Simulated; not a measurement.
Geometry relaxation of Ta$_{16}$Ti (part 2 of 2)

The same run, continued: Ta$_{16}$Ti (slab, 17 atoms in the cell); DFT PBE-D3(BJ), scalar-relativistic, plane waves, PAW, PAW set soft_1, no spin polarisation; cutoff 420 eV, 3×3×1 k-mesh, Gaussian smearing of 0.05 eV. The input holds or restrains some coordinates. It belongs to a series of runs on one base structure; here: end point B relaxed.

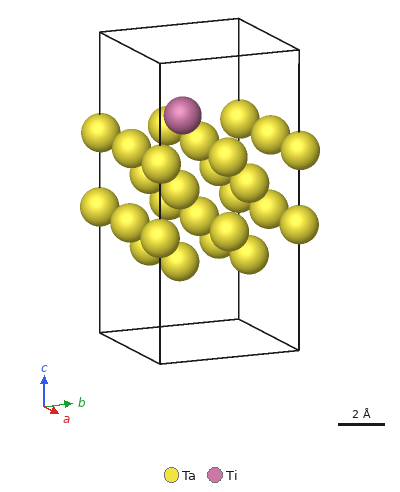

**Figure 1.** The geometry at step 9 of the log (spheres-only view of the cell of the calculation, with the vacuum cut short, seen slightly off an axis).

### Output, continued
```
  k-point 0: bands = ["-62.9061", "-62.8973", "-62.8888", "-62.8526", "-62.6276", "-62.6129", "-62.6129", "-62.6048", "-62.2204", "-62.1491", "-62.1427", "-62.1097", "-61.9967", "-61.9967", "-61.9888", "-61.9818", "-51.1471", "-29.6567", "-29.6538", "-29.6538", "-29.6466", "-29.6110", "-29.6110", "-29.5184", "-29.4436", "-29.4379", "-29.4379", "-29.4135", "-29.3699", "-29.3699", "-29.3353", "-29.3132", "-29.3132", "-29.2423", "-29.2423", "-29.2080", "-29.1853", "-29.0976", "-29.0976", "-28.9959", "-28.8794", "-28.8286", "-28.7676", "-28.7676", "-28.7433", "-28.7433", "-28.7367", "-28.7308", "-28.6589", "-28.6122", "-28.6122", "-28.5786", "-28.5786", "-28.5635", "-28.4579", "-28.4533", "-28.3678", "-28.2936", "-28.2900", "-28.2798", "-28.2798", "-28.2614", "-28.2614", "-28.2334", "-28.2334", "-27.5330", "-27.3684", "-27.3683", "-2.3143", "-0.2850", "0.7034", "0.7034", "0.7514", "0.7699", "1.2089", "1.2169", "1.2365", "1.5815", "1.6287", "1.6287", "1.6314", "1.6545", "1.8417", "2.5434", "3.0633", "3.0889", "3.3622", "3.3622", "3.5121", "3.5122", "3.5855", "3.6014", "3.6118", "3.6118", "3.6229", "3.6720", "3.6720", "3.6780", "4.0648", "4.4665", "4.4665", "4.5689", "4.8594", "4.8595", "4.8754", "5.0075", "5.0712", "5.2003", "5.2004", "5.2636", "5.2821", "5.4916", "5.6281", "5.6281", "5.7920", "5.7921", "5.7980", "5.8226", "6.2053", "6.2471", "6.2471", "6.5804", "6.5804", "6.8784", "6.9429", "6.9430", "7.0785", "7.0875", "7.0875", "7.3312", "7.3312", "7.3403"]
  k-point 1: bands = ["-62.9036", "-62.8984", "-62.8899", "-62.8530", "-62.6244", "-62.6161", "-62.6114", "-62.6063", "-62.2202", "-62.1476", "-62.1441", "-62.1107", "-61.9948", "-61.9930", "-61.9908", "-61.9849", "-51.1471", "-29.6336", "-29.6228", "-29.6213", "-29.6134", "-29.5985", "-29.5561", "-29.5456", "-29.4473", "-29.4403", "-29.4293", "-29.4095", "-29.4051", "-29.3406", "-29.3258", "-29.3110", "-29.2999", "-29.2913", "-29.2755", "-29.2042", "-29.1979", "-29.1530", "-29.0903", "-29.0393", "-28.9739", "-28.8290", "-28.8069", "-28.7985", "-28.7628", "-28.7392", "-28.7345", "-28.7148", "-28.6812", "-28.6132", "-28.5997", "-28.5746", "-28.5275", "-28.4627", "-28.4026", "-28.3808", "-28.3269", "-28.3094", "-28.3053", "-28.2964", "-28.2949", "-28.2914", "-28.2729", "-28.2703", "-28.2559", "-27.5317", "-27.3695", "-27.3691", "-1.7530", "-0.3450", "0.0852", "0.6911", "1.2271", "1.2383", "1.3990", "1.4198", "1.4546", "1.5216", "1.7692", "1.9336", "1.9387", "1.9491", "2.0157", "2.7411", "2.8503", "2.9029", "2.9688", "3.1351", "3.1651", "3.2511", "3.3588", "3.3961", "3.4775", "3.7260", "3.8369", "3.8732", "3.9656", "4.0195", "4.2023", "4.2341", "4.2793", "4.3775", "4.4621", "4.6212", "4.7007", "4.7147", "4.9038", "4.9659", "4.9931", "5.1517", "5.2847", "5.3391", "5.4991", "5.6019", "5.6642", "5.7661", "5.7841", "5.8414", "5.9680", "6.0766", "6.0882", "6.1996", "6.2137", "6.4213", "6.4428", "6.5719", "6.6731", "6.8133", "6.9385", "7.2114", "7.3421", "7.4173"]
  k-point 2: bands = ["-62.9013", "-62.8985", "-62.8916", "-62.8535", "-62.6216", "-62.6143", "-62.6139", "-62.6083", "-62.2200", "-62.1464", "-62.1448", "-62.1118", "-61.9931", "-61.9921", "-61.9911", "-61.9868", "-51.1471", "-29.6115", "-29.5965", "-29.5870", "-29.5838", "-29.5533", "-29.5469", "-29.5431", "-29.4468", "-29.4423", "-29.4196", "-29.4029", "-29.4000", "-29.3913", "-29.3528", "-29.3506", "-29.2900", "-29.2817", "-29.2542", "-29.2001", "-29.1893", "-29.1523", "-29.1170", "-29.0981", "-29.0542", "-28.8786", "-28.8070", "-28.8064", "-28.7503", "-28.7331", "-28.7168", "-28.6984", "-28.6509", "-28.6475", "-28.5842", "-28.5775", "-28.5525", "-28.4184", "-28.3862", "-28.3792", "-28.3469", "-28.3323", "-28.3030", "-28.3004", "-28.2933", "-28.2768", "-28.2748", "-28.2640", "-28.2439", "-27.5318", "-27.3694", "-27.3685", "-1.2243", "0.0656", "0.0927", "0.5321", "0.8694", "1.2688", "1.3058", "1.9096", "1.9321", "2.0023", "2.0507", "2.1310", "2.2296", "2.4163", "2.4761", "2.6077", "2.7637", "2.7907", "2.8139", "2.9280", "3.1322", "3.3707", "3.3768", "3.4705", "3.5773", "3.6139", "3.6566", "3.7342", "3.7394", "3.8486", "3.9271", "4.0601", "4.1356", "4.1447", "4.2540", "4.2892", "4.3391", "4.4447", "4.4924", "4.6899", "4.7895", "4.8225", "4.9352", "5.0139", "5.2399", "5.4030", "5.4569", "5.5035", "5.5504", "5.5594", "5.7109", "5.8182", "5.8361", "5.8387", "5.8492", "6.1918", "6.2975", "6.4031", "6.5997", "6.6830", "6.8293", "7.1061", "7.1199", "7.2200"]
  k-point 3: bands = ["-62.9013", "-62.8985", "-62.8916", "-62.8535", "-62.6216", "-62.6142", "-62.6140", "-62.6083", "-62.2200", "-62.1464", "-62.1448", "-62.1118", "-61.9931", "-61.9921", "-61.9911", "-61.9868", "-51.1471", "-29.6115", "-29.5965", "-29.5870", "-29.5838", "-29.5533", "-29.5469", "-29.5431", "-29.4468", "-29.4423", "-29.4196", "-29.4028", "-29.4001", "-29.3913", "-29.3529", "-29.3506", "-29.2900", "-29.2817", "-29.2542", "-29.2001", "-29.1893", "-29.1523", "-29.1170", "-29.0981", "-29.0542", "-28.8786", "-28.8069", "-28.8065", "-28.7503", "-28.7331", "-28.7168", "-28.6984", "-28.6509", "-28.6475", "-28.5842", "-28.5774", "-28.5525", "-28.4184", "-28.3862", "-28.3792", "-28.3469", "-28.3323", "-28.3030", "-28.3004", "-28.2933", "-28.2768", "-28.2748", "-28.2640", "-28.2439", "-27.5318", "-27.3694", "-27.3684", "-1.2243", "0.0656", "0.0927", "0.5321", "0.8694", "1.2687", "1.3058", "1.9096", "1.9321", "2.0022", "2.0507", "2.1310", "2.2296", "2.4163", "2.4761", "2.6077", "2.7637", "2.7907", "2.8139", "2.9280", "3.1322", "3.3707", "3.3768", "3.4704", "3.5774", "3.6138", "3.6566", "3.7342", "3.7394", "3.8486", "3.9271", "4.0601", "4.1356", "4.1446", "4.2540", "4.2891", "4.3391", "4.4447", "4.4924", "4.6899", "4.7895", "4.8225", "4.9352", "5.0139", "5.2399", "5.4030", "5.4570", "5.5035", "5.5504", "5.5593", "5.7109", "5.8182", "5.8366", "5.8382", "5.8492", "6.1918", "6.2974", "6.4031", "6.5996", "6.6830", "6.8293", "7.1061", "7.1199", "7.2200"]
--- Relaxed structure (14 steps of the walk, 14 accepted, 0 SCFs on fresh bases) ---
  F+E_penalty+E_count = -161423.69744335 eV   max|allowed force component| = 2.131e-2 eV/Å
  atoms:
    - { symbol: Ta, position: [0.25, 0.25, 0.05566379] }
    - { symbol: Ta, position: [0.7499999999999999, 0.25, 0.05566379] }
    - { symbol: Ta, position: [0.25, 0.7499999999999999, 0.05566379] }
    - { symbol: Ta, position: [0.7499999999999999, 0.7499999999999999, 0.05566379] }
    - { symbol: Ta, position: [-0.00032435135918603146, 0.00032435135918603146, 0.1367428868020687] }
    - { symbol: Ta, position: [0.5003280879389319, 0.0003048058583466359, 0.1367452197847576] }
    - { symbol: Ta, position: [-0.0003048058583466359, 0.4996719120610681, 0.1367452197847576] }
    - { symbol: Ta, position: [0.5002997838621874, 0.4997002161378125, 0.1367470812547551] }
    - { symbol: Ta, position: [0.25002644882316005, 0.24992232741888565, 0.22779574245033032] }
    - { symbol: Ta, position: [0.7500010154454152, 0.24999898455458455, 0.2271979679886465] }
    - { symbol: Ta, position: [0.25004229939116995, 0.74995770060883, 0.23193600030647885] }
    - { symbol: Ta, position: [0.7500776725811142, 0.7499735511768402, 0.22779574245033032] }
    - { symbol: Ta, position: [-0.007839385336211256, 0.007839385336211256, 0.31781853685524464] }
    - { symbol: Ta, position: [0.5079407304841144, 0.007654558288241627, 0.3177976848989205] }
    - { symbol: Ta, position: [-0.007654558288241627, 0.4920592695158856, 0.3177976848989205] }
    - { symbol: Ta, position: [0.507753780795032, 0.49224621920496797, 0.3177693996930235] }
    - { symbol: Ti, position: [0.7499322359621318, 0.25006776403786796, 0.39442613338746946] }
```

### Trajectory as extended XYZ (Å, eV, eV/Å), 6 of the 14 frames kept, from step=1 to step=14
```
17
Lattice="6.6200 0.0000 0.0000 0.0000 6.6200 0.0000 0.0000 0.0000 17.9650" Properties=species:S:1:pos:R:3:forces:R:3 step=1 energy=-161418.99684
Ta    1.6550    1.6550    1.0000   -0.0272  -0.0142   1.0649
Ta    4.9650    1.6550    1.0000    0.0390  -0.0390   1.0862
Ta    1.6550    4.9650    1.0000   -0.0171   0.0171   1.1083
Ta    4.9650    4.9650    1.0000    0.0142   0.0272   1.0649
Ta    0.0000    0.0000    2.6550   -0.0394   0.0394  -0.5078
Ta    3.3100    0.0000    2.6550    0.0432   0.0156  -0.5272
Ta    0.0000    3.3100    2.6550   -0.0156  -0.0432  -0.5272
Ta    3.3100    3.3100    2.6550    0.0219  -0.0219  -0.6215
Ta    1.6550    1.6550    4.3100   -0.0508  -0.0449   0.2860
Ta    4.9650    1.6550    4.3100    0.0017  -0.0017   0.3277
Ta    1.6550    4.9650    4.3100   -0.0033   0.0033   0.4053
Ta    4.9650    4.9650    4.3100    0.0449   0.0508   0.2860
Ta    0.0000    0.0000    5.9650   -0.0896   0.0896  -0.7107
Ta    3.3100    0.0000    5.9650    0.0785   0.2172  -0.4048
Ta    0.0000    3.3100    5.9650   -0.2172  -0.0785  -0.4048
Ta    3.3100    3.3100    5.9650    0.0370  -0.0370  -0.1878
Ti    4.4133    2.2067    8.9550    0.1800  -0.1800  -1.7349
17
Lattice="6.6200 0.0000 0.0000 0.0000 6.6200 0.0000 0.0000 0.0000 17.9650" Properties=species:S:1:pos:R:3:forces:R:3 step=4 energy=-161420.42318
Ta    1.6550    1.6550    1.0000    0.0102   0.0000   0.6046
Ta    4.9650    1.6550    1.0000    0.0074  -0.0074   0.6412
Ta    1.6550    4.9650    1.0000    0.0069  -0.0069   0.7223
Ta    4.9650    4.9650    1.0000    0.0000  -0.0102   0.6046
Ta   -0.0055    0.0055    2.5961   -0.0228   0.0228  -0.1338
Ta    3.3123    0.0035    2.5872   -0.0021   0.0079  -0.1397
Ta   -0.0035    3.3077    2.5872   -0.0079   0.0021  -0.1397
Ta    3.3097    3.3103    2.5797   -0.0205   0.0205  -0.1457
Ta    1.6500    1.6578    4.2502   -0.0237  -0.0082  -0.1411
Ta    4.9539    1.6661    4.2625   -0.0061   0.0061  -0.0931
Ta    1.6552    4.9648    4.2662    0.0006  -0.0006  -0.1802
Ta    4.9622    4.9700    4.2502    0.0082   0.0237  -0.1411
Ta   -0.0191    0.0191    5.8171   -0.1227   0.1227   0.0426
Ta    3.3127    0.0277    5.8525    0.1643   0.3503   0.3806
Ta   -0.0277    3.3073    5.8525   -0.3503  -0.1643   0.3806
Ta    3.2930    3.3270    5.8830    0.2634  -0.2634   0.7596
Ti    4.5005    2.1195    8.3859    0.0952  -0.0952  -3.0292
17
Lattice="6.6200 0.0000 0.0000 0.0000 6.6200 0.0000 0.0000 0.0000 17.9650" Properties=species:S:1:pos:R:3:forces:R:3 step=6 energy=-161421.67925
Ta    1.6550    1.6550    1.0000    0.0113   0.0235   0.6091
Ta    4.9650    1.6550    1.0000   -0.0156   0.0156   0.6665
Ta    1.6550    4.9650    1.0000    0.0417  -0.0417   0.8365
Ta    4.9650    4.9650    1.0000   -0.0235  -0.0113   0.6091
Ta   -0.0068    0.0068    2.5830    0.0004  -0.0004  -0.1063
Ta    3.3110    0.0036    2.5729   -0.0105  -0.0040  -0.1160
Ta   -0.0036    3.3090    2.5729    0.0040   0.0105  -0.1160
Ta    3.3062    3.3138    2.5643   -0.0303   0.0303  -0.1273
Ta    1.6464    1.6593    4.2401   -0.0339   0.0181  -0.0419
Ta    4.9515    1.6685    4.2528   -0.0383   0.0383   0.0185
Ta    1.6583    4.9617    4.2592    0.0367  -0.0367  -0.0082
Ta    4.9607    4.9736    4.2401   -0.0181   0.0339  -0.0419
Ta   -0.0356    0.0356    5.8171   -0.2466   0.2466   0.0707
Ta    3.3297    0.0678    5.8864    0.1656   0.3371   0.2098
Ta   -0.0678    3.2903    5.8864   -0.3371  -0.1656   0.2098
Ta    3.3143    3.3057    5.9436    0.0805  -0.0805   0.0938
Ti    4.5266    2.0934    8.0005    0.4135  -0.4135  -2.7660
17
Lattice="6.6200 0.0000 0.0000 0.0000 6.6200 0.0000 0.0000 0.0000 17.9650" Properties=species:S:1:pos:R:3:forces:R:3 step=9 energy=-161423.14064
Ta    1.6550    1.6550    1.0000    0.0210   0.0423   0.5467
Ta    4.9650    1.6550    1.0000   -0.0575   0.0575   0.7567
Ta    1.6550    4.9650    1.0000   -0.0202   0.0202   0.7439
Ta    4.9650    4.9650    1.0000   -0.0423  -0.0210   0.5467
Ta   -0.0112    0.0112    2.5470   -0.0307   0.0307  -0.1751
Ta    3.3114    0.0064    2.5362    0.0036   0.0316  -0.1235
Ta   -0.0064    3.3086    2.5362   -0.0316  -0.0036  -0.1235
Ta    3.3052    3.3148    2.5233    0.0001  -0.0001  -0.0957
Ta    1.6343    1.6547    4.2072   -0.0688   0.0410  -0.1218
Ta    4.9402    1.6798    4.2142   -0.0010   0.0010  -0.0446
Ta    1.6475    4.9725    4.2526    0.0347  -0.0347   0.0860
Ta    4.9653    4.9857    4.2072   -0.0410   0.0688  -0.1218
Ta   -0.1069    0.1069    5.8433   -0.2971   0.2971   0.1856
Ta    3.3544    0.0670    5.8711    0.0898   0.1366  -0.0676
Ta   -0.0670    3.2656    5.8711   -0.1366  -0.0898  -0.0676
Ta    3.2841    3.3359    5.8848   -0.0147   0.0147  -0.4669
Ti    4.7081    1.9119    7.4726    0.5940  -0.5940  -1.4568
17
Lattice="6.6200 0.0000 0.0000 0.0000 6.6200 0.0000 0.0000 0.0000 17.9650" Properties=species:S:1:pos:R:3:forces:R:3 step=11 energy=-161423.62434
Ta    1.6550    1.6550    1.0000    0.0055   0.0532  -0.3031
Ta    4.9650    1.6550    1.0000   -0.0561   0.0561  -0.0735
Ta    1.6550    4.9650    1.0000   -0.0075   0.0075  -0.0978
Ta    4.9650    4.9650    1.0000   -0.0532  -0.0055  -0.3031
Ta   -0.0081    0.0081    2.4403    0.0120  -0.0120  -0.0788
Ta    3.3068    0.0058    2.4410   -0.0313   0.0254  -0.0438
Ta   -0.0058    3.3132    2.4410   -0.0254   0.0313  -0.0438
Ta    3.3041    3.3159    2.4406    0.0019  -0.0019   0.0089
Ta    1.6276    1.6519    4.0555    0.0817   0.0387   0.2616
Ta    4.9534    1.6666    4.0437   -0.0736   0.0736   0.5102
Ta    1.6440    4.9760    4.1196   -0.0507   0.0507   0.2827
Ta    4.9681    4.9924    4.0555   -0.0387  -0.0817   0.2616
Ta   -0.1086    0.1086    5.7045   -0.0819   0.0819   0.1780
Ta    3.3524    0.0560    5.6918    0.0561   0.0962   0.0098
Ta   -0.0560    3.2676    5.6918   -0.0962  -0.0561   0.0098
Ta    3.2963    3.3237    5.6624    0.0805  -0.0805  -0.0782
Ti    4.8260    1.7940    7.1161    0.2766  -0.2766  -0.5079
17
Lattice="6.6200 0.0000 0.0000 0.0000 6.6200 0.0000 0.0000 0.0000 17.9650" Properties=species:S:1:pos:R:3:forces:R:3 step=14 energy=-161423.69744
Ta    1.6550    1.6550    1.0000   -0.0001   0.0001  -0.1207
Ta    4.9650    1.6550    1.0000   -0.0004   0.0004   0.1695
Ta    1.6550    4.9650    1.0000   -0.0003   0.0003   0.0854
Ta    4.9650    4.9650    1.0000   -0.0001   0.0001  -0.1207
Ta   -0.0021    0.0021    2.4566   -0.0003   0.0003  -0.0001
Ta    3.3122    0.0020    2.4566    0.0017   0.0022  -0.0002
Ta   -0.0020    3.3078    2.4566   -0.0022  -0.0017  -0.0002
Ta    3.3120    3.3080    2.4567    0.0044  -0.0044   0.0000
Ta    1.6552    1.6545    4.0924   -0.0002   0.0014  -0.0155
Ta    4.9650    1.6550    4.0816    0.0022  -0.0022   0.0191
Ta    1.6553    4.9647    4.1667   -0.0019   0.0019   0.0097
Ta    4.9655    4.9648    4.0924   -0.0014   0.0002  -0.0155
Ta   -0.0519    0.0519    5.7096   -0.0001   0.0001   0.0029
Ta    3.3626    0.0507    5.7092   -0.0008   0.0029   0.0024
Ta   -0.0507    3.2574    5.7092   -0.0029   0.0008   0.0024
Ta    3.3613    3.2587    5.7087    0.0020  -0.0020   0.0030
Ti    4.9646    1.6554    7.0859    0.0002  -0.0002  -0.0213
```

This output came from the following input.

### Input file
```yaml
crystal:
  lattice:
    - [6.62, 0.0, 0.0]
    - [0.0, 6.62, 0.0]
    - [0.0, 0.0, 17.965]
  atoms:
    - { symbol: Ta, position: [0.25, 0.25, 0.05566379] }
    - { symbol: Ta, position: [0.75, 0.25, 0.05566379] }
    - { symbol: Ta, position: [0.25, 0.75, 0.05566379] }
    - { symbol: Ta, position: [0.75, 0.75, 0.05566379] }
    - { symbol: Ta, position: [0.0, 0.0, 0.14778736] }
    - { symbol: Ta, position: [0.5, 0.0, 0.14778736] }
    - { symbol: Ta, position: [0.0, 0.5, 0.14778736] }
    - { symbol: Ta, position: [0.5, 0.5, 0.14778736] }
    - { symbol: Ta, position: [0.25, 0.25, 0.23991094] }
    - { symbol: Ta, position: [0.75, 0.25, 0.23991094] }
    - { symbol: Ta, position: [0.25, 0.75, 0.23991094] }
    - { symbol: Ta, position: [0.75, 0.75, 0.23991094] }
    - { symbol: Ta, position: [0.0, 0.0, 0.33203451] }
    - { symbol: Ta, position: [0.5, 0.0, 0.33203451] }
    - { symbol: Ta, position: [0.0, 0.5, 0.33203451] }
    - { symbol: Ta, position: [0.5, 0.5, 0.33203451] }
    - { symbol: Ti, position: [0.66666667, 0.33333333, 0.49846925] }
basis:
  ecutwfc: 420.0
kpoints:
  mp_grid: { grid: [3, 3, 1] }
hamiltonian:
  xc: pbe
  dispersion: d3bj
  pseudopotentials: { kind: paw, paw: { folder: soft_1 } }
scf:
  occupations: { method: gaussian, width: 0.05 }
  lower_state_search: "off"
relax:
  f_tol: 0.03
  max_steps: 60
  adjacent_minimum: "off"
  constraints: [{ sites: [0, 1, 2, 3] }]
```

Command:
```bash
dft run input.yaml --threads 4 --pin off --max-ram 10240MiB --backend cpu --events-out ev --progress --plain --runs-dir out
```

### Summary

| quantity | value |
| --- | --- |
| outcome | converged under the restraints of the input |
| electrons treated | 220 |
| free energy | −161423.6974 eV |
| Fermi energy | 5.065 eV |
| final volume | 787.31 Å³ |
| largest force (length of the vector) at the end, held atoms and coordinates included | 0.169 eV/Å |
| hardware | 4 threads of Arm Neoverse V2, 24 GiB of memory available, shared host |
| wall time | 3.7 min (CPU time 12 min) |
| peak memory | 2.1 GiB |

### Remarks

Spin–orbit coupling is left out, which matters for Ta.
